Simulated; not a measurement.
# BN2H6O: nudged elastic band (part 2 of 2)

Continued. System: BN2H6O, multiplicity 2. Method: UKS BHLYP/def2-mTZVP. One setting was made poor on purpose. It belongs to a series of runs on one base structure; here: band between the two ends.

Geometry of the input (Å):
```
B  -0.4487  -0.0701  -0.0698
H  -0.9038  -0.3644  0.9940
N  0.9402  0.0725  -0.1847
H  1.5550  -0.0649  0.5916
H  1.4127  0.3165  -1.0318
N  -1.3491  0.1137  -1.1313
H  -2.3349  0.0058  -1.0207
H  -1.0817  0.3614  -2.0626
O  1.3115  -0.5852  2.8833
H  0.3844  -0.5864  2.5992
```

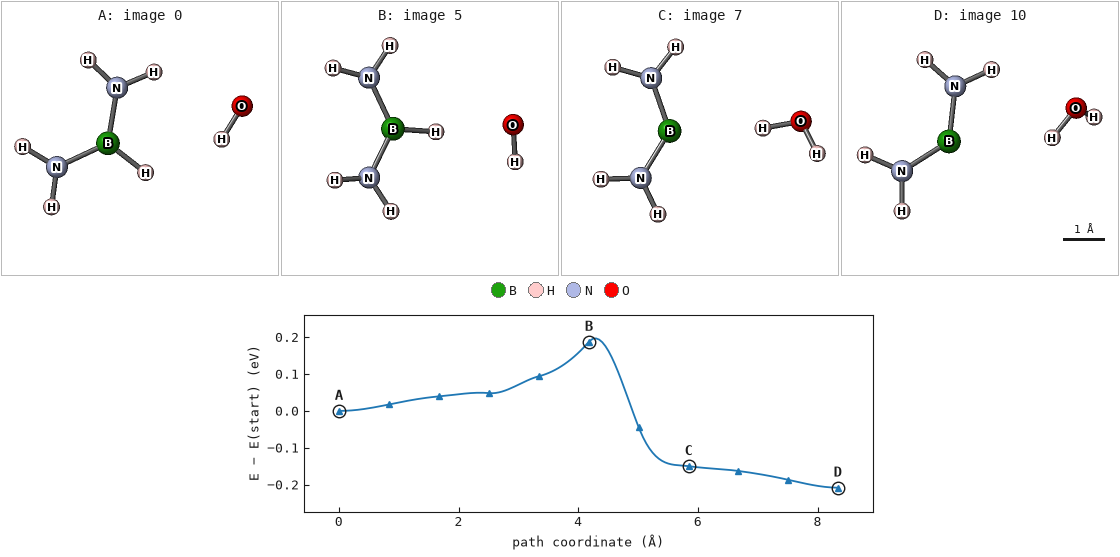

**Figure 1.** Images of the last band (counted from 0; ball-and-stick, seen on its broad side) above the energy along the path; the line is a cubic interpolation that uses the forces. The highest image is number 5, 0.187 eV above the start and 0.395 eV above the end (the climbing image); the end lies 0.208 eV below the start. The path is 8.34 Å long. The band converged in 21 iterations.

```
Total energy: -5799.75740850 eV, -213.1371535455 hartree
Atom 0 at     0.009038    -0.195199    -0.131025 Å, force    -0.284847    -0.026681    -0.394006 eV/Å
Atom 1 at     0.019882    -0.747297     0.928955 Å, force     0.063385     0.087662    -0.166424 eV/Å
Atom 2 at     1.246195     0.074350    -0.742544 Å, force    -0.003793    -0.166769     0.427143 eV/Å
Atom 3 at     2.084050    -0.119564    -0.233317 Å, force     0.050348    -0.010996    -0.108354 eV/Å
Atom 4 at     1.420425     0.488808    -1.633489 Å, force    -0.179319     0.077167    -0.062581 eV/Å
Atom 5 at    -1.257837     0.076308    -0.700219 Å, force     0.265204     0.054726     0.229363 eV/Å
Atom 6 at    -2.086078    -0.005090    -0.145552 Å, force     0.018430    -0.048002    -0.137627 eV/Å
Atom 7 at    -1.403661     0.598315    -1.541179 Å, force     0.032092    -0.005671    -0.002984 eV/Å
Atom 8 at     0.165320    -0.286107     2.853292 Å, force     0.048510     0.062031     0.218345 eV/Å
Atom 9 at    -0.711733    -0.685622     2.912177 Å, force    -0.010010    -0.023467    -0.002873 eV/Å
Dipole moment:    -0.269141     0.077374    -0.245329 e Å
this run last wrote the band of iteration 21 to [file]
```

**The last band as extended XYZ (Å, eV, eV/Å)**
```
10
Properties=species:S:1:pos:R:3:forces:R:3 image=0 energy=-5799.94447
B    -0.4487   -0.0701   -0.0698    0.0018   0.0059   0.0011
H    -0.9038   -0.3644    0.9940   -0.0005  -0.0009  -0.0017
N     0.9402    0.0725   -0.1847   -0.0003  -0.0011  -0.0009
H     1.5550   -0.0649    0.5916   -0.0013   0.0001  -0.0012
H     1.4127    0.3165   -1.0318   -0.0016  -0.0007   0.0013
N    -1.3491    0.1137   -1.1313   -0.0017  -0.0015  -0.0006
H    -2.3349    0.0058   -1.0207    0.0003   0.0000  -0.0006
H    -1.0817    0.3614   -2.0626    0.0010  -0.0008   0.0009
O     1.3115   -0.5852    2.8833   -0.0238  -0.0004  -0.0034
H     0.3844   -0.5864    2.5992    0.0260  -0.0006   0.0050
10
Properties=species:S:1:pos:R:3:forces:R:3 image=1 energy=-5799.92707
B    -0.3652   -0.2236   -0.1181   -0.0038  -0.0003   0.0039
H    -0.7313   -0.7690    0.8777   -0.0115   0.0053   0.0008
N     1.0067    0.0113   -0.2819   -0.0002  -0.0012   0.0123
H     1.6809   -0.2576    0.4049   -0.0094   0.0046   0.0117
H     1.4116    0.4606   -1.0787   -0.0030  -0.0011   0.0094
N    -1.3459    0.1492   -1.0492   -0.0001   0.0013  -0.0076
H    -2.3164   -0.0283   -0.8995   -0.0004  -0.0010  -0.0088
H    -1.1587    0.6135   -1.9150    0.0025  -0.0037  -0.0039
O     1.0460   -0.3537    3.0941    0.0200  -0.0028  -0.0152
H     0.2578   -0.4035    2.5328    0.0058  -0.0011  -0.0026
10
Properties=species:S:1:pos:R:3:forces:R:3 image=2 energy=-5799.90525
B    -0.2435   -0.2742   -0.1714    0.0011   0.0017  -0.0050
H    -0.4834   -0.9252    0.7983   -0.0054  -0.0005   0.0002
N     1.0963    0.0301   -0.4512    0.0006   0.0010   0.0077
H     1.8498   -0.2864    0.1222   -0.0042  -0.0013   0.0051
H     1.4014    0.5677   -1.2377   -0.0027   0.0005   0.0024
N    -1.3245    0.1462   -0.9593   -0.0047  -0.0007   0.0015
H    -2.2693   -0.0819   -0.7329    0.0003  -0.0010  -0.0040
H    -1.2402    0.6921   -1.7930    0.0041  -0.0005  -0.0024
O     0.5722   -0.2803    3.4228    0.0081   0.0003  -0.0037
H     0.1269   -0.3892    2.5692    0.0029   0.0003  -0.0016
10
Properties=species:S:1:pos:R:3:forces:R:3 image=3 energy=-5799.89628
B    -0.1107   -0.3243   -0.1997   -0.0032   0.0287  -0.0264
H    -0.2257   -1.0547    0.7348    0.0032  -0.0087  -0.0012
N     1.1827    0.0454   -0.5965    0.0015   0.0279  -0.0114
H     2.0038   -0.2969   -0.1445    0.0026  -0.0073   0.0067
H     1.3823    0.6553   -1.3641    0.0091  -0.0127   0.0049
N    -1.2786    0.1269   -0.8315   -0.0143  -0.0324   0.0327
H    -2.1869   -0.1571   -0.5302   -0.0054   0.0138  -0.0042
H    -1.2998    0.7379   -1.6230    0.0148  -0.0050  -0.0008
O     0.0009   -0.2245    3.5434    0.0208   0.0076  -0.0146
H     0.0176   -0.3093    2.5783   -0.0291  -0.0119   0.0143
10
Properties=species:S:1:pos:R:3:forces:R:3 image=4 energy=-5799.85063
B    -0.0949   -0.2907   -0.1788   -0.0257  -0.0265  -0.0190
H    -0.1920   -0.9851    0.7820   -0.0108  -0.0081  -0.0042
N     1.1920    0.0534   -0.6172   -0.0140  -0.0049   0.0342
H     2.0088   -0.2117   -0.1084    0.0050  -0.0046  -0.0131
H     1.3889    0.6382   -1.4038   -0.0038   0.0122  -0.0057
N    -1.2758    0.1201   -0.8189    0.0275   0.0279  -0.0153
H    -2.1820   -0.1329   -0.4872   -0.0004  -0.0149  -0.0084
H    -1.3037    0.7110   -1.6251   -0.0061   0.0056  -0.0098
O     0.3661   -0.1052    3.1443    0.0204   0.0205   0.0526
H    -0.4217   -0.5982    2.8802    0.0079  -0.0070  -0.0115
10
Properties=species:S:1:pos:R:3:forces:R:3 image=6 energy=-5799.98914
B    -0.0114   -0.1881   -0.2783   -0.0185  -0.0072  -0.0424
H     0.0651   -0.6039    1.6594    0.1049   0.1188   0.4699
N     1.2623    0.0515   -0.7733    0.0514   0.0040  -0.0446
H     2.0832   -0.1336   -0.2337   -0.0293  -0.0370  -0.0320
H     1.4637    0.5200   -1.6368   -0.0187   0.0394  -0.0638
N    -1.2674    0.0943   -0.8007    0.0750   0.0164  -0.0676
H    -2.1065   -0.0586   -0.2823   -0.0231  -0.0259  -0.0707
H    -1.4170    0.5766   -1.6668   -0.0632   0.0426  -0.0652
O     0.1450   -0.4373    2.6240   -0.0808  -0.1532  -0.2046
H    -0.7314   -0.6220    2.9557    0.0022   0.0021   0.1209
10
Properties=species:S:1:pos:R:3:forces:R:3 image=7 energy=-5800.09441
B    -0.0852   -0.0412   -0.3252   -0.0059   0.0097  -0.0275
H     0.0530   -0.5789    1.9406    0.0087  -0.0025  -0.0203
N     1.2153    0.1344   -0.7828   -0.0208   0.0149  -0.0105
H     2.0156   -0.0109   -0.2038    0.0060  -0.0002   0.0039
H     1.4493    0.4433   -1.7093    0.0091  -0.0075  -0.0012
N    -1.2868    0.1416   -1.0028    0.0019  -0.0049   0.0110
H    -2.1750   -0.0247   -0.5792   -0.0062   0.0030  -0.0161
H    -1.3574    0.4412   -1.9585    0.0066  -0.0007  -0.0077
O     0.2433   -0.7352    2.8723   -0.0253  -0.0125   0.0417
H    -0.5865   -0.5709    3.3159    0.0260   0.0006   0.0266
10
Properties=species:S:1:pos:R:3:forces:R:3 image=8 energy=-5800.10731
B    -0.1906    0.0051   -0.3377   -0.0011  -0.0006   0.0007
H    -0.0153   -0.3440    2.0215    0.0006   0.0099   0.0010
N     1.1450    0.1477   -0.6950   -0.0073   0.0026  -0.0010
H     1.8921    0.0445   -0.0403   -0.0033  -0.0028   0.0071
H     1.4594    0.3880   -1.6181    0.0032  -0.0047   0.0029
N    -1.3283    0.1237   -1.1297   -0.0033   0.0016  -0.0019
H    -2.2522    0.0145   -0.7686   -0.0026   0.0034  -0.0061
H    -1.3128    0.3466   -2.1086    0.0025  -0.0012  -0.0060
O     0.3308   -0.4428    2.9149   -0.0003   0.0056  -0.0008
H    -0.2425   -1.0844    3.3287    0.0115  -0.0138   0.0039
10
Properties=species:S:1:pos:R:3:forces:R:3 image=9 energy=-5800.13114
B    -0.3543    0.0175   -0.3239   -0.0045   0.0017   0.0003
H    -0.0905   -0.2812    2.0269   -0.0002   0.0004   0.0018
N     1.0179    0.1477   -0.4950    0.0082   0.0009  -0.0034
H     1.6617    0.0492    0.2634   -0.0154  -0.0074   0.0239
H     1.4624    0.3683   -1.3683   -0.0101  -0.0054   0.0131
N    -1.3773    0.1200   -1.2616   -0.0096   0.0022  -0.0107
H    -2.3408    0.0200   -1.0217   -0.0014   0.0030  -0.0074
H    -1.2327    0.3149   -2.2359    0.0062   0.0000  -0.0050
O     0.5119   -0.3798    2.7712    0.0078   0.0049  -0.0060
H     0.2275   -1.1778    3.2120    0.0189  -0.0003  -0.0066
10
Properties=species:S:1:pos:R:3:forces:R:3 image=10 energy=-5800.15270
B    -0.5213    0.0203   -0.3431    0.0048   0.0004  -0.0058
H    -0.1183   -0.2651    2.1839    0.0018   0.0004   0.0002
N     0.8650    0.1013   -0.3360   -0.0036   0.0059  -0.0049
H     1.3947    0.0009    0.5073   -0.0081  -0.0049   0.0074
H     1.4245    0.3052   -1.1447   -0.0075  -0.0012  -0.0028
N    -1.4082    0.1511   -1.4098    0.0058  -0.0029  -0.0006
H    -2.3980    0.0801   -1.3047    0.0044   0.0008   0.0050
H    -1.1253    0.3308   -2.3567    0.0026   0.0003   0.0042
O     0.6978   -0.3291    2.6860   -0.0004   0.0030  -0.0016
H     0.6748   -1.1965    3.0848    0.0001  -0.0018  -0.0014
```

**Summary**

```json
{"quantity": "outcome", "value": "converged"}
{"quantity": "highest image above the start", "value": "0.187 eV"}
{"quantity": "highest image above the end", "value": "0.396 eV"}
{"quantity": "wall time", "value": "8.6 min (CPU time 33 min)"}
{"quantity": "peak memory", "value": "0.27 GiB"}
```

A deliberately poor setting: loose force. Whether the highest image is a saddle point, and of what order, was not checked.

Hardware: 4 threads of Arm Neoverse V2. The host was shared with other jobs. The program was a development build.
